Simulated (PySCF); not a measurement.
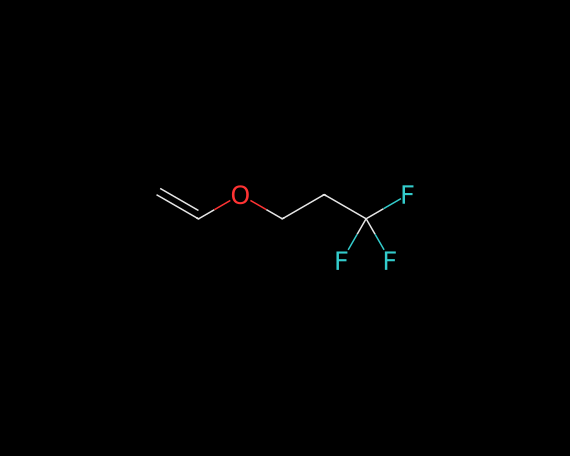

2D structure.

Question: Give its SMILES.

Answer: C=COCCC(F)(F)F

Question: What is the molecular formula?

Answer: C5H7F3O.

Question: An optimisation with GFN2-xTB gave a structure of which point group?

Answer: C1. Other conformers may differ.

More results for the same structure follow; atom numbers are the same in all pictures, views and colours differ. Computed geometry: GFN2-xTB optimisation. No frequency run is at hand to confirm it as a minimum.

**Geometry**

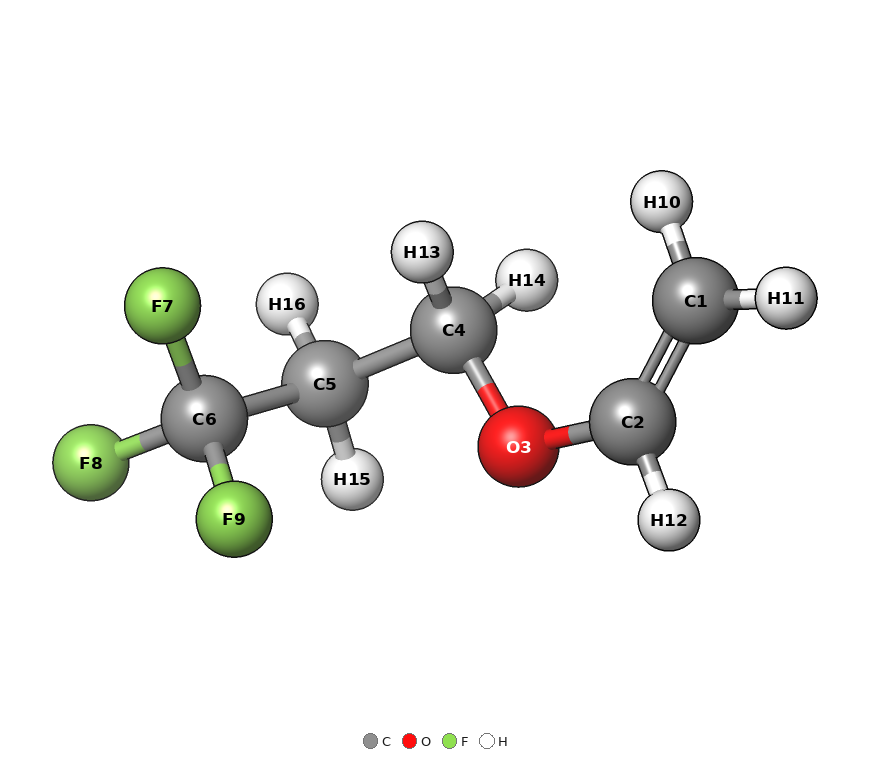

The atoms are numbered. No frequency run is at hand to confirm it as a minimum.

List the bonds and their lengths.

| bond | length (Å) | order |
| --- | --- | --- |
| C1–C2 | 1.323 | double |
| C1–H10 | 1.075 | single |
| C1–H11 | 1.073 | single |
| C2–O3 | 1.356 | single |
| C2–H12 | 1.081 | single |
| O3–C4 | 1.409 | single |
| C4–C5 | 1.528 | single |
| C4–H13 | 1.099 | single |
| C4–H14 | 1.099 | single |
| C5–C6 | 1.518 | single |
| C5–H15 | 1.091 | single |
| C5–H16 | 1.090 | single |
| C6–F7 | 1.344 | single |
| C6–F8 | 1.345 | single |
| C6–F9 | 1.334 | single |

**Excitation**

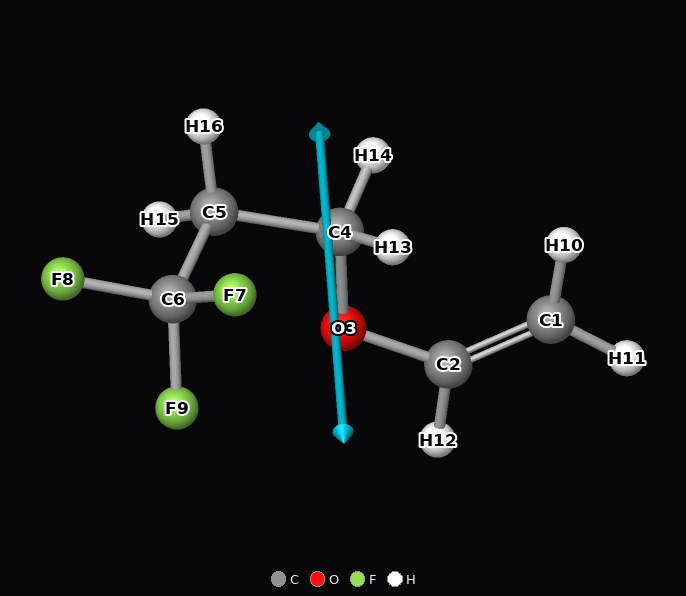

The double arrow shows the direction of the transition dipole to excited singlet state 1 (its length means nothing). No frequency run is at hand to confirm it as a minimum. Level of theory: TDDFT PBE0/def2-SVPD, vertical, gas phase, core orbitals frozen in the response (PySCF 2.14.0).

Question: Give its energy, strength and character.

Answer: 6.55 eV (189 nm), oscillator strength 0.042, mainly HOMO → LUMO (weight 0.89); transition dipole 1.30 D.

**Polarisability**

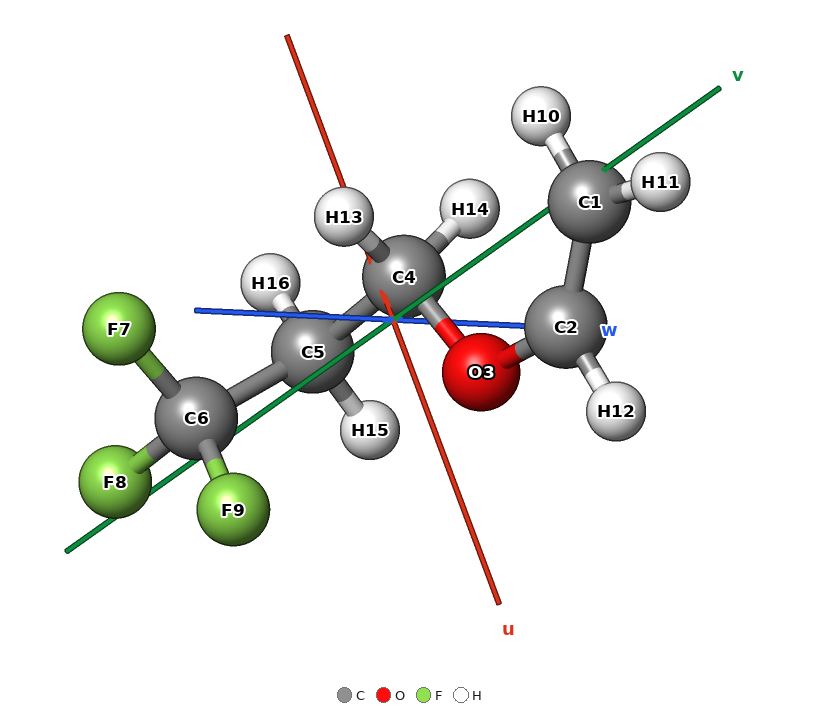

The lines u, v and w are the principal axes of the static dipole polarisability. No frequency run is at hand to confirm it as a minimum. Computed with PBE0/def2-SVPD (PySCF 2.14.0).

Question: Along which axis is the molecule most polarisable, and along which least?

Answer: Most along v (nearly parallel to the C4–C5 bond), least along w.

Question: Give the three principal values.

Answer: u 63.9, v 84.3, w 57.0 bohr³; mean 68.4, anisotropy 24.6 bohr³.

**Quadrupole coupling**

No frequency run is at hand to confirm it as a minimum. Electric field gradients from the ground-state density, PBE0/pcSseg-1 (PySCF 2.14.0), non-relativistic apart from any core potentials.

Give the largest field-gradient component, the quadrupole coupling constant and the asymmetry for 17O at O3 (Q = −25.6 mb).

```json
{"atom": "O3", "V_zz (a.u.)": "1.862", "e²qQ/h (MHz)": "−11.20", "η": "0.67"}
```

Wall-clock times with 16 atoms in the input: PBE0/pcSseg-1 NMR shielding, 22 s; TDDFT PBE0/def2-SVPD, 41 s. They ran on one thread of Arm Neoverse V2. The times give a sense of scale, and aren't a controlled comparison. The hosts were shared with other jobs.
